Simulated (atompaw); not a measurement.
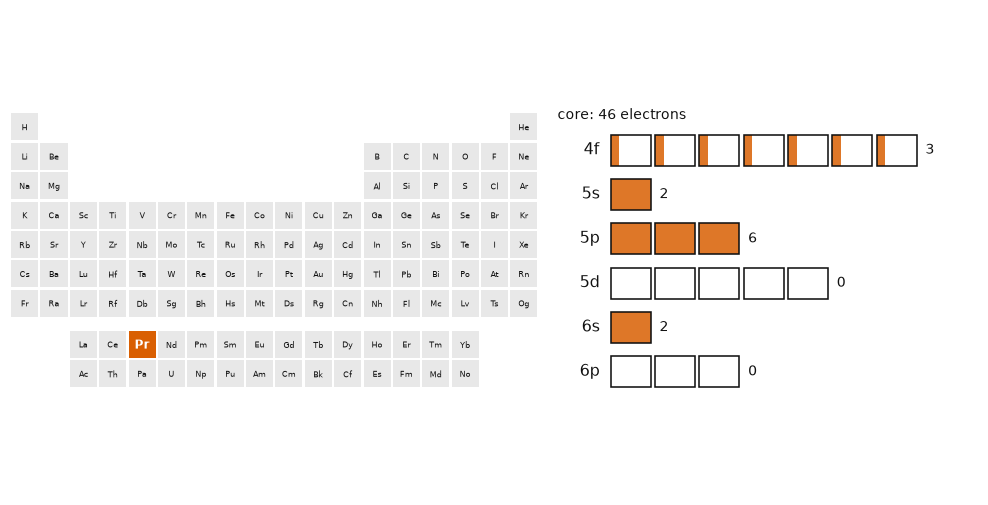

Fig. 1: Left, the place of praseodymium in the periodic table; right, the valence shells of the reference configuration: a box for each of the 2l + 1 orbitals, shaded by the share of the shell that is filled, with the electron count at the right.

**Run report: Pr, pseudopotential generation**

- system: praseodymium (Pr, Z = 59), core [Kr] 4d10, reference valence 4f3 5s2 5p6 5d0 6s2 6p0, valence charge 13.
- method: PAW (atompaw) potential, PBE, scalar-relativistic, made with atompaw 4.2.0.5

**Input**
```
Pr 59
GGA-PBE scalarrelativistic loggrid 2001 logderivrange -5 5 251
6 6 5 4 0 0
6 1 0
5 2 0
4 3 3
0 0 0
c
c
c
c
v
v
c
c
c
v
v
c
c
v
v
3
2.85 2.65 1.40 2.75
n
n
y
1
n
y
2.2
n
custom polynom2 7 10 vanderbiltortho sinc
bessel
2.75
2.85
2.70
2.85
2.45
2.45
1.15
1.15
```

The lines that ask for output files, and the closing END, are left off the end of the input.

Hardware: 1 CPU thread, shared host.

Launched with:
```bash
atompaw < Pr.input > Pr.log
```

**Output**
```
 Completed calculations for Pr (AE)

 Exchange-correlation type: GGA, Perdew-Burke-Ernzerhof

 Radial integration grid is logarithmic
 r0 =   1.1407368E-04 h =   6.7303470E-03   n =      2001 rmax =   8.0000000E+01

 Scalar relativistic calculation

 AEatom converged in  99 iterations
   nz     =  59.00
   delta  =       6.109333534548E-16

 All Electron Orbital energies:
  n  l      occupancy      energy
  1  0      2.0000000E+00 -3.0735353E+03
  2  0      2.0000000E+00 -4.9445354E+02
  3  0      2.0000000E+00 -1.0667456E+02
  4  0      2.0000000E+00 -2.1203752E+01
  5  0      2.0000000E+00 -2.8685294E+00
  6  0      2.0000000E+00 -2.5449263E-01
  2  1      6.0000000E+00 -4.4240115E+02
  3  1      6.0000000E+00 -9.0190766E+01
  4  1      6.0000000E+00 -1.5819602E+01
  5  1      6.0000000E+00 -1.5783161E+00
  6  1      0.0000000E+00 -9.1525607E-02
  3  2      1.0000000E+01 -6.7059489E+01
  4  2      1.0000000E+01 -8.1220827E+00
  5  2      0.0000000E+00 -1.4878153E-01
  4  3      3.0000000E+00 -9.2037858E-02

 Total energy
   Total                    :   -18474.66115849297057

 ---
 Completed calculations for Pr (SC)

 Exchange-correlation type: GGA, Perdew-Burke-Ernzerhof

 Radial integration grid is logarithmic
 r0 =   1.1407368E-04 h =   6.7303470E-03   n =      2001 rmax =   8.0000000E+01

 Scalar relativistic calculation

 SCatom converged in   4 iterations
   nz     =  59.00
   delta  =       1.734892201675E-15

 Valence Electron Orbital energies:
  n  l      occupancy      energy
   5  0      2.0000000E+00 -2.8685294E+00
   6  0      2.0000000E+00 -2.5449263E-01
   5  1      6.0000000E+00 -1.5783161E+00
   6  1      0.0000000E+00 -9.1525607E-02
   5  2      0.0000000E+00 -1.4878153E-01
   4  3      3.0000000E+00 -9.2037860E-02

 Total energy
   Total                    :   -18474.66115850120696
   Valence                  :     -507.89335645027700

 PAW parameters:
       lmax =            3
         rc =    2.8589841735363035
        irc =         1506
   rc_shape =    2.6549597491707320
    rc_vloc =    1.4007503491292228
    rc_core =    2.7643714264295989
   Vloc: truncated form - Vps(r)=A.sin(qr)/r for r<rc
   Projector type: improved polynomial pseudization + Vanderbilt ortho.
   Sinc^2 compensation charge shape zeroed at   2.6550E+00

 Number of basis functions     8
 No.   n  nodes  l      Energy         Cp coeff         Occ
  1    5    4    0   -0.2868529E+01  0.2440296E+01  0.2000000E+01
  2    6    5    0   -0.2544926E+00  0.2455820E+01  0.2000000E+01
  3    5    3    1   -0.1578316E+01  0.2910946E+01  0.6000000E+01
  4    6    4    1   -0.9152561E-01 -0.1652031E+02  0.0000000E+00
  5    5    2    2   -0.1487815E+00  0.3135896E+01  0.0000000E+00
  6  999    3    2    0.1000000E+01  0.1843700E-01  0.0000000E+00
  7    4    0    3   -0.9203786E-01 -0.5606222E+02  0.3000000E+01
  8  999    1    3    0.2200000E+01 -0.1394381E+03  0.0000000E+00

 Eigenvalues of overlap operator (in the basis of projectors):
    1        1.67535873E-02
    2        1.94506462E+00
    3        2.01166380E+00
    4        2.56730445E+01
    5        1.43810320E+03
    6        7.29786218E+03
    7        5.22498920E+04
    8        1.46076103E+05

 Orbital leakage outside PAW augmentation regions
   orb  is_core?  %out_of_sphere
   1 0    T           0.00
   2 0    T          -0.00
   3 0    T          -0.00
   4 0    T           0.00
   5 0    F           1.43
   6 0    F          87.99
   2 1    T           0.00
   3 1    T           0.00
   4 1    T           0.00
   5 1    F           5.73
   6 1    F          96.40
   3 2    T           0.00
   4 2    T           0.00
   5 2    F          53.49
   4 3    F           4.52

 Summary of PAW energies
   Total valence energy     :   -507.89335745071463
   Smooth energy            :     17.00551342685101
   One center               :   -524.89887087756563
   Smooth kinetic           :     19.86566442920622
   Vloc energy              :     -5.08543127728956
   Smooth exch-corr         :     -3.80321664887699
   One-center xc            :   -427.69958782162985
```

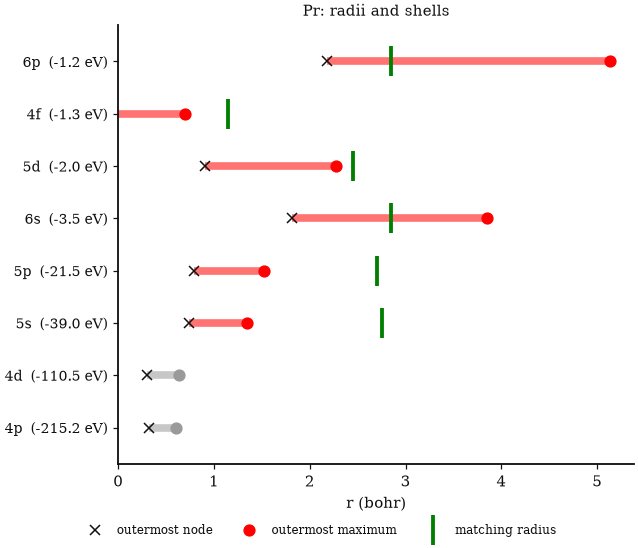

Fig. 2: Outer shells of the all-electron reference atom: each bar runs from the outermost node (or the nucleus) to the outermost maximum of u(r); the tick is the radius chosen for the pseudo-wave. Shells without a tick have no pseudo-wave of their own. Levels, nodes and maxima are from ld1.x, scalar-relativistic.

- Radii against the shells: 5s: 2.75 bohr, outside the maximum; 5p: 2.70 bohr, outside the maximum; 6s: 2.85 bohr, between node and maximum; 5d: 2.45 bohr, outside the maximum; 4f: 1.15 bohr, outside the maximum; 6p: 2.85 bohr, between node and maximum. In the spherical-Bessel test 4f stands at 0.086 Ry at the top cutoff of 400 Ry against −0.092 Ry all-electron. Either such a state needs more than 400 Ry, or the test doesn't rebuild this potential faithfully. No cutoff can be given, and the search for ghost states has no verdict.

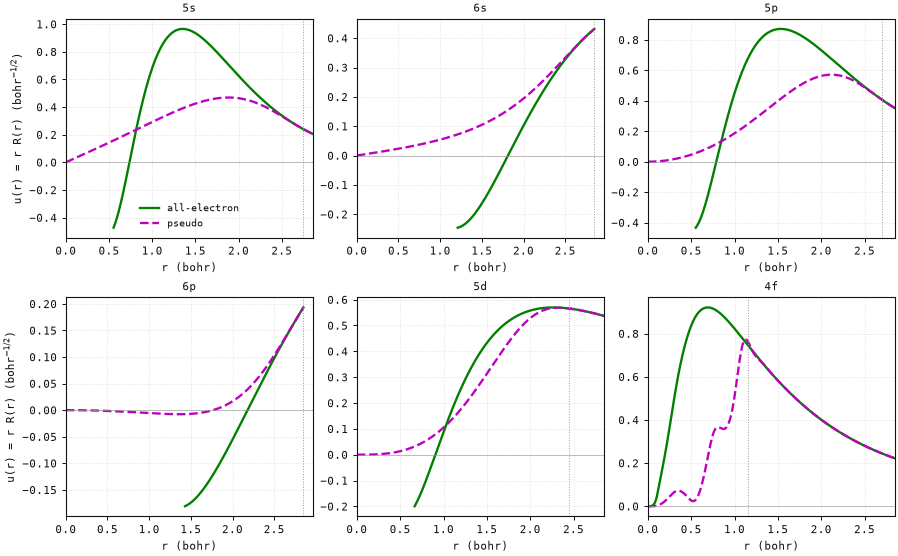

Fig. 3: Partial waves u(r) = r R(r), all-electron (solid) and pseudo (dashed). Dotted lines mark the matching radii. The innermost oscillations of some all-electron curves aren't drawn. Pseudo-waves: 5s has no node; 6s has no node; 5p has no node; 6p has a shallow node near 1.7 bohr; 5d has no node; 4f has no node. 6s has no node although a lower shell of the same l is in the valence; a PAW or ultrasoft set allows that, since orthogonality runs through the overlap operator.

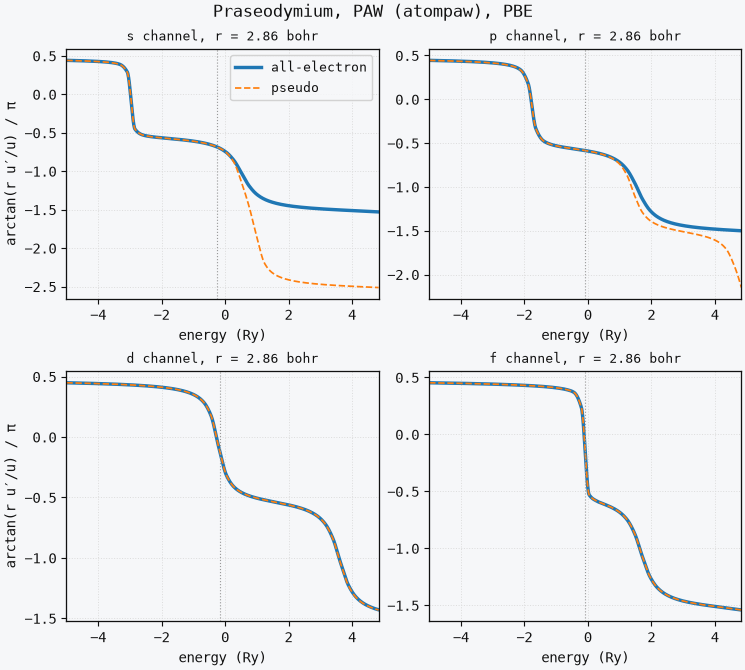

Fig. 4: Unwrapped phase arctan(r u′/u) in units of π against energy, all-electron (solid) and pseudo (dashed); the pseudo phase is matched to the all-electron one at the reference energy. Here u = r R(r). A near-vertical step is a level narrower than the spacing of the points behind the curves. The dotted line marks the reference energy of the channel.

- Range over which the phases agree within 0.05 rad: s: up to about 0.2 Ry; p: up to about 0.9 Ry; d: over the whole range drawn; f: over the whole range drawn.
- First channel to depart above its reference energy: the s channel: its phase error passes 0.05 rad 0.5 Ry above its reference energy, against 1.0 Ry for p.

**Key numbers**

- outcome: generated, with a spurious state above the valence levels; the Bessel test doesn't meet the 4f level
- lowest eigenvalue of the overlap operator S in a Bessel basis (separate test): 0.66 (s channel)
- overlap eigenvalues printed by atompaw (projector basis): 0.0168, 1.95, 2.01, 25.7, 1.44e+03, 7.3e+03, 5.22e+04, 1.46e+05
- share of each valence orbital outside the PAW sphere: 5s 1 %, 6s 88 %, 5p 6 %, 6p 96 %, 5d 53 %, 4f 5 %
- clearest signs, in the scattering phases, of states that the all-electron atom lacks: s near 0.8 Ry
- range over which the phases arctan(r u′/u) at the test radius agree within 0.05 rad (a looser test near the poles than one of phase shifts): s: up to about 0.2 Ry; p: up to about 0.9 Ry; d: over the whole range computed; f: over the whole range computed
- valence energy, all-electron and PAW: −507.8934 and −507.8934 Ry
- wall time: 49 s

**Notes**

The Bessel test looks below the valence levels only. The scattering phases show an s state near 0.8 Ry, 1.0 Ry above the channel's reference energy, that the all-electron atom lacks, which is too close to the valence region for the potential to be used. The largest overlap eigenvalue is huge, which shows projectors of very large norm; these can arise where the partial waves of a channel are much alike inside the sphere. In the spherical-Bessel test 4f stands at 0.086 Ry at the top cutoff of 400 Ry against −0.092 Ry all-electron. Either such a state needs more than 400 Ry, or the test doesn't rebuild this potential faithfully. No cutoff can be given, and the search for ghost states has no verdict.
